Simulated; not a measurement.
# P: a trial structure relaxed, part 2 of 4

Where does P go from the start given, alpha-gallium type (Cmce, No. 64)?

DFT PBE, scalar-relativistic, plane waves, PAW. Earlier steps stand in the parts before.

### 3 Rough relaxation on the coarse mesh (candidate A)

File input.yaml:

```yaml
crystal:
  lattice:
    - [2.5754014801, -4.3648279058, 0.0]
    - [2.5754014801, 4.3648279058, 0.0]
    - [0.0, 0.0, 5.1576544062]
  atoms:
    - { symbol: P, position: [0.1525, 0.8475, 0.0785] }
    - { symbol: P, position: [0.6525, 0.3475, 0.4215] }
    - { symbol: P, position: [0.8475, 0.1525, 0.9215] }
    - { symbol: P, position: [0.3475, 0.6525, 0.5785] }
basis:
  ecutwfc: 420
kpoints:
  mp_grid: { grid: [4, 4, 4] }
hamiltonian:
  xc: pbe
scf:
  occupations: { method: gaussian, width: 0.1 }
  lower_state_search: "off"
output:
  forces: true
  stress: true
  eigenvalues: true
relax:
  adjacent_minimum: "off"
  f_tol: 0.04
  max_steps: 70
  cell: { stress_tol: 0.4 }
```

Log:

```text
Warning: RAYON_NUM_THREADS=1 ignored (pool sized by the plan → 1); use --threads N
Engine: dft, aarch64-unknown-linux-gnu
Pseudopotentials: kind: paw
Pseudopotential: P, paw, valence charge 5, recommended cutoff 420 eV (normal), P.paw
Functional definition: PBE
  parameter kappa = 0.804
  parameter beta = 0.06672455060314922
  exchange = pbe_x(kappa = kappa, mu = beta*pi^2/3)
  correlation = pbe_c(beta = beta)
Crystal: 4 atoms, lattice volume = 115.956 Å³
Basis set: ecut = 420 eV, 2255 PW (Γ), exchange–correlation on 72×72×72 points (8 copies of the dense FFT grid, shifted against one another)
Bands: 14, of which v1, the nominal top of the filled ones, is band 10 counted from 1 (9 counted from 0)
Symmetry: 8 space group operations
Space group: Cmce (ITA 64), of the structure as read, at distance tolerance 4.9e-5 Å
k-points: 21 of 64
Non-local potential: P, projectors of the file, l = 0: 2, l = 1: 2, l = 2: 2
PAW form: soft (Blöchl's): semilocal exchange-correlation on the pseudo side does not see the compensation charge
PAW one-centre angular grid: P, 110 points (default); XC on 64 Gauss nodes
Initial density: superposition of atomic densities (neutral atoms: chi_scale 0, normalization atom), corrected by the library's trained network
Initial wavefunctions: pseudopotential atomic-orbital guess
Functional: x = pbe(κ = 0.804, μ = 0.2195149727645171), c = pbe(β = 0.06672455060314922)
SCF iter   1: F=—  HF=-3016.707390 eV  |F-HF|=—  |Δ(HF+E_count)|=         —  Δρ=1.77e-3  dr2=3.43e-3  ethr=1.77e-3  ⟨swp⟩=7.5  Hψ=1843  notcnv=0
preconditioner: auto → Kerker (q_TF=auto, 2.036 Å⁻¹)  [metal: Δε(μ)=0.087 eV  Ē_g=6.016 eV  σ=0.100 eV  W_gap=0.41  n_scr=20 (ndim 8)  ℏωp=15.4 eV  f_vac=0.001  D(μ)=3.43/eV (n_scr^D=20)]
SCF iter   2: F=—  HF=-3016.708803 eV  |F-HF|=—  |Δ(HF+E_count)|=   1.41e-3  Δρ=1.01e-3  dr2=1.21e-3  ethr=1.72e-5  ⟨swp⟩=2.7  Hψ=748  notcnv=0
SCF iter   3: F=—  HF=-3016.709514 eV  |F-HF|=—  |Δ(HF+E_count)|=   7.11e-4  Δρ=1.48e-4  dr2=3.03e-5  ethr=6.03e-6  ⟨swp⟩=2.5  Hψ=498  notcnv=0
SCF iter   4: F=—  HF=-3016.709532 eV  |F-HF|=—  |Δ(HF+E_count)|=   1.80e-5  Δρ=3.87e-5  dr2=4.05e-6  ethr=1.52e-7  ⟨swp⟩=2.4  Hψ=479  notcnv=0
SCF iter   5: F=—  HF=-3016.709535 eV  |F-HF|=—  |Δ(HF+E_count)|=   3.35e-6  Δρ=1.85e-5  dr2=6.22e-7  ethr=2.02e-8  ⟨swp⟩=2.5  Hψ=489  notcnv=0
SCF iter   6: F=-3016.709536 eV  HF=-3016.709536 eV  |F-HF|=4.40e-8  |Δ(HF+E_count)|=   9.82e-7  Δρ=3.49e-6  dr2=2.49e-8  ethr=5.00e-10  ⟨swp⟩=8.1  Hψ=1749  notcnv=0
SCF 1 converged in 6 iterations: F = -3016.709536 eV  dr2 = 2.49e-8
relax step   1: F+E_penalty+E_count = -3016.70953645 eV  Δ(F+E_penalty+E_count) = +0.000e0 eV  max|allowed force component| = 4.781e-1 eV/Å  Δτ_max = 0.0000 Å  P = -14.018 GPa  Ω = 115.956 Å³  (6 SCF iters, dr2 threshold 1.00e-7 eV, accepted)
Crystal: 4 atoms, lattice volume = 101.905 Å³
Basis set: ecut = 420 eV, 2009 PW (Γ), exchange–correlation on 72×72×72 points (8 copies of the dense FFT grid, shifted against one another)
Initial density: handed on by an earlier stage of this run
Initial wavefunctions: those handed on with the density
iter 1 solved again at ethr=6.30e-5 eV; its pass at ethr=3.10e-3 eV (dr2=1.26e-2 eV) is discarded
SCF iter   1: F=—  HF=-3018.106837 eV  |F-HF|=—  |Δ(HF+E_count)|=         —  Δρ=3.92e-3  dr2=1.29e-2  ethr=6.30e-5  ⟨swp⟩=2.1  Hψ=2620  notcnv=0
preconditioner: auto → Kerker (q_TF=auto, 2.080 Å⁻¹)  [metal: Δε(μ)=0.140 eV  Ē_g=6.506 eV  σ=0.100 eV  W_gap=0.50  n_scr=20 (ndim 8)  ℏωp=16.5 eV  f_vac=0.000  D(μ)=1.26/eV (n_scr^D=6)]
SCF iter   2: F=—  HF=-3018.106093 eV  |F-HF|=—  |Δ(HF+E_count)|=   7.44e-4  Δρ=2.40e-3  dr2=5.26e-3  ethr=6.30e-5  ⟨swp⟩=1.0  Hψ=294  notcnv=0
preconditioner: auto → Resta (q_TF=auto, 2.080 Å⁻¹)  ε∞=7.4  [insulator: Δε(μ)=0.141 eV  Ē_g=6.505 eV  σ=0.100 eV  W_gap=0.50  n_scr=20 (ndim 8)  ℏωp=16.5 eV  f_vac=0.000  D(μ)=1.26/eV (n_scr^D=6)  ε∞_Penn≈7.4]
SCF iter   3: F=—  HF=-3018.105954 eV  |F-HF|=—  |Δ(HF+E_count)|=   1.39e-4  Δρ=2.86e-4  dr2=9.73e-5  ethr=2.63e-5  ⟨swp⟩=2.0  Hψ=502  notcnv=0
SCF iter   4: F=—  HF=-3018.106034 eV  |F-HF|=—  |Δ(HF+E_count)|=   8.09e-5  Δρ=7.88e-5  dr2=1.06e-5  ethr=4.87e-7  ⟨swp⟩=2.7  Hψ=528  notcnv=0
SCF iter   5: F=—  HF=-3018.106040 eV  |F-HF|=—  |Δ(HF+E_count)|=   5.37e-6  Δρ=2.30e-5  dr2=8.31e-7  ethr=5.32e-8  ⟨swp⟩=3.0  Hψ=535  notcnv=0
SCF iter   6: F=-3018.106041 eV  HF=-3018.106041 eV  |F-HF|=4.32e-8  |Δ(HF+E_count)|=   1.39e-6  Δρ=4.32e-6  dr2=3.32e-8  ethr=2.00e-9  ⟨swp⟩=7.3  Hψ=1625  notcnv=0
SCF 2 converged in 6 iterations: F = -3018.106041 eV  dr2 = 3.32e-8
relax step   2: F+E_penalty+E_count = -3018.10604129 eV  Δ(F+E_penalty+E_count) = -1.397e0 eV  max|allowed force component| = 9.089e-1 eV/Å  Δτ_max = 0.0479 Å  P = -13.840 GPa  Ω = 101.905 Å³  energy of the carried Pulay correction = +1.040e-3 eV  (6 SCF iters, dr2 threshold 4.00e-7 eV, accepted)
Crystal: 4 atoms, lattice volume = 89.098 Å³
Basis set: ecut = 420 eV, 1735 PW (Γ), exchange–correlation on 72×72×72 points (8 copies of the dense FFT grid, shifted against one another)
iter 1 solved again at ethr=3.89e-4 eV; its pass at ethr=3.10e-3 eV (dr2=7.78e-2 eV) is discarded
SCF iter   1: F=—  HF=-3019.818101 eV  |F-HF|=—  |Δ(HF+E_count)|=         —  Δρ=1.04e-2  dr2=7.91e-2  ethr=3.89e-4  ⟨swp⟩=1.0  Hψ=2618  notcnv=0
preconditioner: auto → Kerker (q_TF=auto, 2.127 Å⁻¹)  [metal: Δε(μ)=0.095 eV  Ē_g=7.185 eV  σ=0.100 eV  W_gap=0.42  n_scr=20 (ndim 8)  ℏωp=17.6 eV  f_vac=0.000  D(μ)=1.22/eV (n_scr^D=6)]
SCF iter   2: F=—  HF=-3019.806216 eV  |F-HF|=—  |Δ(HF+E_count)|=   1.19e-2  Δρ=6.17e-3  dr2=2.95e-2  ethr=3.89e-4  ⟨swp⟩=1.1  Hψ=298  notcnv=0
SCF iter   3: F=—  HF=-3019.801254 eV  |F-HF|=—  |Δ(HF+E_count)|=   4.96e-3  Δρ=7.13e-4  dr2=4.88e-4  ethr=1.48e-4  ⟨swp⟩=2.8  Hψ=521  notcnv=0
SCF iter   4: F=—  HF=-3019.801416 eV  |F-HF|=—  |Δ(HF+E_count)|=   1.62e-4  Δρ=2.53e-4  dr2=9.52e-5  ethr=2.44e-6  ⟨swp⟩=2.6  Hψ=554  notcnv=0
SCF iter   5: F=—  HF=-3019.801423 eV  |F-HF|=—  |Δ(HF+E_count)|=   7.08e-6  Δρ=7.13e-5  dr2=7.40e-6  ethr=4.76e-7  ⟨swp⟩=2.6  Hψ=511  notcnv=0
SCF iter   6: F=-3019.801428 eV  HF=-3019.801428 eV  |F-HF|=1.99e-7  |Δ(HF+E_count)|=   4.91e-6  Δρ=1.50e-5  dr2=3.55e-7  ethr=2.00e-9  ⟨swp⟩=6.6  Hψ=1900  notcnv=0
SCF 3 converged in 6 iterations: F = -3019.801428 eV  dr2 = 3.55e-7
relax step   3: F+E_penalty+E_count = -3019.80142841 eV  Δ(F+E_penalty+E_count) = -1.695e0 eV  max|allowed force component| = 1.102e0 eV/Å  Δτ_max = 0.1367 Å  P = -10.989 GPa  Ω = 89.098 Å³  energy of the carried Pulay correction = +2.112e-3 eV  (6 SCF iters, dr2 threshold 4.00e-7 eV, accepted)
[... from here on, the SCF cycles and remarks between the steps are left out ...]
relax step   4: F+E_penalty+E_count = -3020.67488402 eV  Δ(F+E_penalty+E_count) = -8.735e-1 eV  max|allowed force component| = 9.029e-1 eV/Å  Δτ_max = 0.1357 Å  P = -3.056 GPa  Ω = 80.354 Å³  energy of the carried Pulay correction = +2.925e-3 eV  (7 SCF iters, dr2 threshold 4.00e-7 eV, accepted)
relax step   5: F+E_penalty+E_count = -3021.25680011 eV  Δ(F+E_penalty+E_count) = -5.819e-1 eV  max|allowed force component| = 6.544e-1 eV/Å  Δτ_max = 0.0635 Å  P = -1.698 GPa  Ω = 75.833 Å³  energy of the carried Pulay correction = +3.374e-3 eV  (6 SCF iters, dr2 threshold 4.00e-7 eV, accepted)
relax step   6: F+E_penalty+E_count = -3021.59073313 eV  Δ(F+E_penalty+E_count) = -3.339e-1 eV  max|allowed force component| = 4.731e-1 eV/Å  Δτ_max = 0.0559 Å  P = +0.546 GPa  Ω = 72.371 Å³  energy of the carried Pulay correction = +3.733e-3 eV  (6 SCF iters, dr2 threshold 4.00e-7 eV, accepted)
relax step   7: F+E_penalty+E_count = -3021.80175415 eV  Δ(F+E_penalty+E_count) = -2.110e-1 eV  max|allowed force component| = 4.385e-1 eV/Å  Δτ_max = 0.0395 Å  P = +3.862 GPa  Ω = 71.147 Å³  energy of the carried Pulay correction = +3.863e-3 eV  (6 SCF iters, dr2 threshold 4.00e-7 eV, accepted)
relax step   8: F+E_penalty+E_count = -3021.88743140 eV  Δ(F+E_penalty+E_count) = -8.568e-2 eV  max|allowed force component| = 1.378e-1 eV/Å  Δτ_max = 0.0578 Å  P = +0.068 GPa  Ω = 74.502 Å³  energy of the carried Pulay correction = +3.511e-3 eV  (7 SCF iters, dr2 threshold 4.00e-7 eV, accepted)
relax step   9: F+E_penalty+E_count = -3022.00775165 eV  Δ(F+E_penalty+E_count) = -1.203e-1 eV  max|allowed force component| = 1.586e-1 eV/Å  Δτ_max = 0.0588 Å  P = +0.085 GPa  Ω = 77.290 Å³  energy of the carried Pulay correction = +3.227e-3 eV  (6 SCF iters, dr2 threshold 4.00e-7 eV, accepted)
relax step  10: F+E_penalty+E_count = -3022.15704303 eV  Δ(F+E_penalty+E_count) = -1.493e-1 eV  max|allowed force component| = 1.357e-1 eV/Å  Δτ_max = 0.0348 Å  P = -0.204 GPa  Ω = 77.744 Å³  energy of the carried Pulay correction = +3.182e-3 eV  (6 SCF iters, dr2 threshold 4.00e-7 eV, accepted)
relax step  11: F+E_penalty+E_count = -3022.30277458 eV  Δ(F+E_penalty+E_count) = -1.457e-1 eV  max|allowed force component| = 1.872e-1 eV/Å  Δτ_max = 0.0322 Å  P = +1.037 GPa  Ω = 78.062 Å³  energy of the carried Pulay correction = +3.150e-3 eV  (6 SCF iters, dr2 threshold 4.00e-7 eV, accepted)
relax step  12: F+E_penalty+E_count = -3022.44208605 eV  Δ(F+E_penalty+E_count) = -1.393e-1 eV  max|allowed force component| = 9.881e-2 eV/Å  Δτ_max = 0.0478 Å  P = +0.822 GPa  Ω = 78.118 Å³  energy of the carried Pulay correction = +3.145e-3 eV  (6 SCF iters, dr2 threshold 4.00e-7 eV, accepted)
relax step  13: F+E_penalty+E_count = -3022.53684981 eV  Δ(F+E_penalty+E_count) = -9.476e-2 eV  max|allowed force component| = 2.855e-1 eV/Å  Δτ_max = 0.0180 Å  P = -0.481 GPa  Ω = 79.623 Å³  energy of the carried Pulay correction = +2.996e-3 eV  (6 SCF iters, dr2 threshold 4.00e-7 eV, accepted)
relax step  14: F+E_penalty+E_count = -3022.57593967 eV  Δ(F+E_penalty+E_count) = -3.909e-2 eV  max|allowed force component| = 3.636e-1 eV/Å  Δτ_max = 0.0674 Å  P = +2.122 GPa  Ω = 78.052 Å³  energy of the carried Pulay correction = +3.151e-3 eV  (6 SCF iters, dr2 threshold 4.00e-7 eV, accepted)
relax step  15: F+E_penalty+E_count = -3022.52109275 eV  Δ(F+E_penalty+E_count) = +5.485e-2 eV  max|allowed force component| = 5.562e-1 eV/Å  Δτ_max = 0.0928 Å  P = -3.901 GPa  Ω = 78.378 Å³  energy of the carried Pulay correction = +3.119e-3 eV  (6 SCF iters, dr2 threshold 4.00e-7 eV, rejected (line search))
relax step  16: F+E_penalty+E_count = -3022.59687937 eV  Δ(F+E_penalty+E_count) = -2.094e-2 eV  max|allowed force component| = 9.882e-2 eV/Å  Δτ_max = 0.0163 Å  P = -0.836 GPa  Ω = 79.242 Å³  energy of the carried Pulay correction = +3.034e-3 eV  (7 SCF iters, accepted)
relax step  17: F+E_penalty+E_count = -3022.60477605 eV  Δ(F+E_penalty+E_count) = -7.897e-3 eV  max|allowed force component| = 1.505e-2 eV/Å  Δτ_max = 0.0121 Å  P = -0.259 GPa  Ω = 77.951 Å³  energy of the carried Pulay correction = +3.161e-3 eV  (6 SCF iters, dr2 threshold 4.00e-7 eV, accepted)
relax step  18: F+E_penalty+E_count = -3022.63104677 eV  Δ(F+E_penalty+E_count) = -2.627e-2 eV  max|allowed force component| = 1.444e-2 eV/Å  Δτ_max = 0.0000 Å  P = +0.097 GPa  Ω = 77.951 Å³  stress off target by 7.78e-1 GPa  SCF on the basis re-selected at this cell (its energy is not comparable with the rows above)  (6 SCF iters)
relax step  19: F+E_penalty+E_count = -3022.63335315 eV  Δ(F+E_penalty+E_count) = -2.306e-3 eV  max|allowed force component| = 1.039e-2 eV/Å  Δτ_max = 0.0065 Å  P = +0.020 GPa  Ω = 78.525 Å³  energy of the carried Pulay correction = -6.499e-5 eV  (6 SCF iters, dr2 threshold 4.00e-7 eV, accepted)
relax step  20: F+E_penalty+E_count = -3022.63425393 eV  Δ(F+E_penalty+E_count) = -9.008e-4 eV  max|allowed force component| = 2.407e-3 eV/Å  Δτ_max = 0.0080 Å  P = +0.039 GPa  Ω = 79.045 Å³  energy of the carried Pulay correction = -1.223e-4 eV  (6 SCF iters, accepted)
iter 1 solved again at ethr=5.10e-7 eV; its pass at ethr=3.10e-3 eV (dr2=1.02e-4 eV) is discarded
SCF iter   1: F=—  HF=-3022.634426 eV  |F-HF|=—  |Δ(HF+E_count)|=         —  Δρ=1.76e-5  dr2=2.26e-8  ethr=5.10e-7  ⟨swp⟩=4.0  Hψ=3166  notcnv=0
eigensolver tolerance schedule: the retry pair's looser diagonalisation over-reported the residual by 4519.76 of it (diagonalisation noise at 2.91 of the residual, at the tolerance the schedule requests for it); recorded, not acted on — ethr = c·dr2/N_el stays at c = 1.0e-1
preconditioner: auto → none  [insulator: Δε(μ)=0.361 eV  Ē_g=8.822 eV  σ=0.100 eV  W_gap=0.99  n_scr=12 (ndim 8)  ℏωp=18.7 eV  f_vac=0.000  D(μ)=0.01/eV (n_scr^D=0)  ε∞_Penn≈5.5]
SCF iter   2: F=—  HF=-3022.634434 eV  |F-HF|=—  |Δ(HF+E_count)|=   7.09e-6  Δρ=9.05e-6  dr2=5.97e-9  ethr=1.13e-10  ⟨swp⟩=3.6  Hψ=707  notcnv=0
iter 3 did not close the SCF: its close was put off for the readings that it lacked (scf_convergence_deferred on its scf_iter line)
SCF iter   3: F=-3022.634434 eV  HF=-3022.634434 eV  |F-HF|=1.13e-10  |Δ(HF+E_count)|=   8.41e-8  Δρ=7.22e-7  dr2=4.40e-10  ethr=2.99e-11  ⟨swp⟩=2.0  Hψ=504  notcnv=0
iter 4 did not close the SCF: its close was put off for the readings that it lacked (scf_convergence_deferred on its scf_iter line)
SCF iter   4: F=-3022.634434 eV  HF=-3022.634434 eV  |F-HF|=9.09e-13  |Δ(HF+E_count)|=  1.50e-11  Δρ=1.96e-7  dr2=1.79e-11  ethr=2.20e-12  ⟨swp⟩=2.6  Hψ=524  notcnv=0
iter 5 did not close the SCF: its close was put off for the readings that it lacked (scf_convergence_deferred on its scf_iter line)
SCF iter   5: F=-3022.634434 eV  HF=-3022.634434 eV  |F-HF|=1.36e-12  |Δ(HF+E_count)|=  2.27e-12  Δρ=9.96e-8  dr2=4.36e-12  ethr=1.00e-12  ⟨swp⟩=1.0  Hψ=294  notcnv=0
iter 6 did not close the SCF: its close was put off for the readings that it lacked (scf_convergence_deferred on its scf_iter line)
SCF iter   6: F=-3022.634434 eV  HF=-3022.634434 eV  |F-HF|=9.09e-13  |Δ(HF+E_count)|=  4.55e-13  Δρ=4.38e-8  dr2=7.45e-13  ethr=1.00e-12  ⟨swp⟩=1.0  Hψ=294  notcnv=0
SCF iter   7: F=-3022.634434 eV  HF=-3022.634434 eV  |F-HF|=1.82e-12  |Δ(HF+E_count)|=  9.09e-13  Δρ=4.28e-9  dr2=1.58e-14  ethr=1.00e-12  ⟨swp⟩=2.8  Hψ=1022  notcnv=0
SCF 21 converged in 7 iterations: F = -3022.634434 eV  dr2 = 1.58e-14
relax step  21: F+E_penalty+E_count = -3022.63443362 eV  Δ(F+E_penalty+E_count) = -1.797e-4 eV  max|allowed force component| = 2.435e-3 eV/Å  Δτ_max = 0.0000 Å  P = +0.045 GPa  Ω = 79.045 Å³  stress off target by 7.55e-2 GPa  SCF on the basis re-selected at this cell (its energy is not comparable with the rows above)  (7 SCF iters)
basis re-selected at this cell: Δ(F+E_penalty+E_count) = -1.797e-4 eV, ΔP = +0.006 GPa vs the last step (what re-selecting the basis moved, of the pressure what is left beyond the Pulay correction that the steps carried, after the strain that the cell walked since its last selection, with what the two solves' SCF thresholds leave and, on support functions, any second-order correction that the steps lacked; it is no measure of the basis error at this ecutwfc). This SCF's stress stands 7.55e-2 GPa from its target on what of the cell is left free (relax.cell.stress_tol is 4.00e-1 GPa) and its largest allowed force component is 2.43e-3 eV/Å (relax.f_tol is 4.00e-2 eV/Å): within both
SCF converged after 7 iterations
Free energy (F): -3022.634434 eV
Harris-Foulkes:  -3022.634434 eV  (|F-HF|=1.82e-12)
Internal energy: -3022.634366 eV  (E = F + TS)
E sigma→0 (E₀):  -3022.634400 eV
Entropy (-TS):   -0.000068 eV (-0.017 meV/atom)
Fermi energy:    7.122944 eV
--- Per-component energies (eV) ---
  E_band       = 9.767284
  E_kinetic    = 278.569536
  E_local      = -301.613682  (includes V_loc(G=0)·N_el)
  E_nonlocal   = 135.431383
  E_hartree    = 84.324538
  E_xc         = -244.537171
  E_vxc        = -241.208777  (∫ρ·V_xc dr)
  E_paw        = -2277.243448  (= ΣΔE_a)
  E_vpaw       = -30.060265  (= ΣTr[D̂ρ^β])
  E_aug_tail   = 0.000013  (compensation charges beyond the density's cutoff)
  E_ewald      = -697.565535
  E_smearing   = -0.000068  (= −TS)
  E_closure    = -0.000000  (closes the sum)
  Σ components = -3022.634434   (vs F -3022.634434, Δ=0.00e0)
--- Forces (eV/Å), atoms counted from 1 ---
  atom   1  P     -0.00000000    -0.00085770    -0.00243455
  atom   2  P      0.00000000    -0.00085770     0.00243455
  atom   3  P      0.00000000     0.00085770     0.00243455
  atom   4  P     -0.00000000     0.00085770    -0.00243455
  max |Σ_I F_I| component: 4.34e-19 eV/Å
--- Stress (GPa, compression-positive) ---
        0.029348      -0.000000      -0.000000
       -0.000000       0.075514      -0.000000
       -0.000000      -0.000000       0.031126
  P = ⅓ Tr σ = 0.0453 GPa (0.453 kbar)
--- Band table (eV; the first three rows and the last of 21) ---
  k-point 0: bands = ["-8.4701", "-5.5013", "-2.1109", "0.4302", "2.2989", "2.5342", "2.9733", "4.4602", "4.5461", "6.1415", "8.1193", "8.1421", "8.9622", "10.1941"]
  k-point 1: bands = ["-8.0988", "-5.9246", "-2.3632", "-0.0955", "1.7378", "3.2558", "3.6036", "4.4445", "4.6375", "6.2143", "8.3918", "8.4343", "9.5289", "9.8343"]
  k-point 2: bands = ["-7.0864", "-7.0864", "-1.6488", "-1.6488", "2.6669", "2.6669", "3.9298", "3.9298", "5.9856", "5.9856", "8.4708", "8.4708", "9.5521", "9.5521"]
  k-point 20: bands = ["-7.0085", "-7.0085", "-2.2308", "-2.2308", "3.8942", "3.8942", "4.4273", "4.4273", "5.6912", "5.6912", "8.4238", "8.4238", "9.6695", "9.6695"]
--- Relaxed structure (19 steps of the walk, 18 accepted, 2 SCFs on fresh bases) ---
  F+E_penalty+E_count = -3022.63443362 eV   max|allowed force component| = 2.435e-3 eV/Å   (the final SCF, on the basis selected at the relaxed cell)
  cell:  # Å, volume = 79.0446 Å³
    - [1.6894863942949554, -5.458832975841279, 0.0]
    - [1.6894863942949554, 5.458832975841279, 0.0]
    - [0.0, 0.0, 4.285364920491406]
  atoms:
    - { symbol: P, position: [0.09892937096630211, 0.9010706290336978, 0.07723378681034465] }
    - { symbol: P, position: [0.5989293709663022, 0.40107062903369767, 0.42276621318965524] }
    - { symbol: P, position: [0.9010706290336978, 0.09892937096630211, 0.9227662131896556] }
    - { symbol: P, position: [0.40107062903369767, 0.5989293709663022, 0.577233786810345] }
```

Run time: 48 s. Hardware: 1 thread of an Arm CPU, shared host; peak memory 0.34 GiB.

Step by step:

```csv
step,energy from step 1 (eV/cell),largest force component (eV/Å),pressure (GPa),volume (Å³)
1,0.0000,0.4781,-14.02,115.96
2,-1.3965,0.9089,-13.84,101.91
3,-3.0919,1.1016,-10.99,89.10
4,-3.9653,0.9029,-3.06,80.35
5,-4.5473,0.6544,-1.70,75.83
6,-4.8812,0.4731,0.55,72.37
7,-5.0922,0.4385,3.86,71.15
8,-5.1779,0.1378,0.07,74.50
9,-5.2982,0.1586,0.08,77.29
10,-5.4475,0.1357,-0.20,77.74
11,-5.5932,0.1872,1.04,78.06
12,-5.7325,0.0988,0.82,78.12
13,-5.8273,0.2855,-0.48,79.62
14,-5.8664,0.3636,2.12,78.05
15,-5.8116,0.5562,-3.90,78.38
16,-5.8873,0.0988,-0.84,79.24
17,-5.8952,0.0150,-0.26,77.95
18,-5.9215,0.0144,0.10,77.95
19,-5.9238,0.0104,0.02,78.52
20,-5.9247,0.0024,0.04,79.04
21,-5.9249,0.0024,0.05,79.04
```

Step 1 is the start. Steps 18, 21 each repeat the geometry before them on a plane-wave basis chosen anew, so the energy can jump there without any move. The walk judges its steps with a correction for the finite basis (Pulay term) that this column leaves out, so accepted steps can climb here and lower ones be refused.

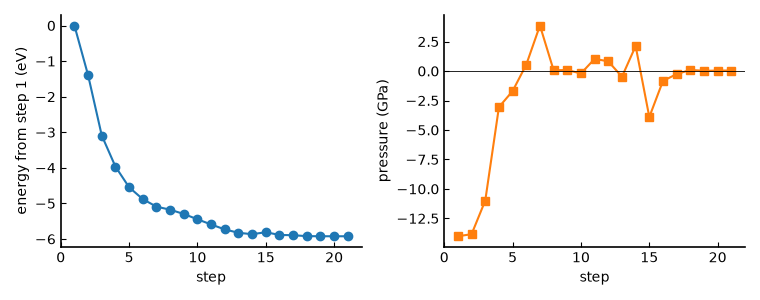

Energy and pressure along the relaxation.

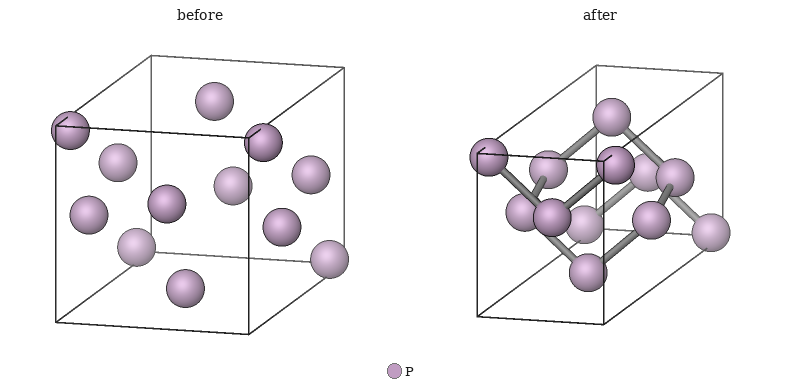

The structure before (left) and after (right) the relaxation, drawn at the same scale.

Lengths and angles in the start's conventional setting:

|  | before | after | change |
| --- | --- | --- | --- |
| a (Å) | 5.151 | 3.379 | -34.4 % |
| b (Å) | 8.730 | 10.918 | +25.1 % |
| c (Å) | 5.158 | 4.285 | -16.9 % |
| volume (Å³/atom) | 28.99 | 19.76 | -31.8 % |
| shortest distance (Å) | 2.783 | 2.247 | -19.3 % |
| space group (0.01 Å) | Cmce | Cmce | same |

The run keeps the 8 symmetry operations of the start, so it could not have lowered the symmetry.

(Continued in part 3 of 4.)
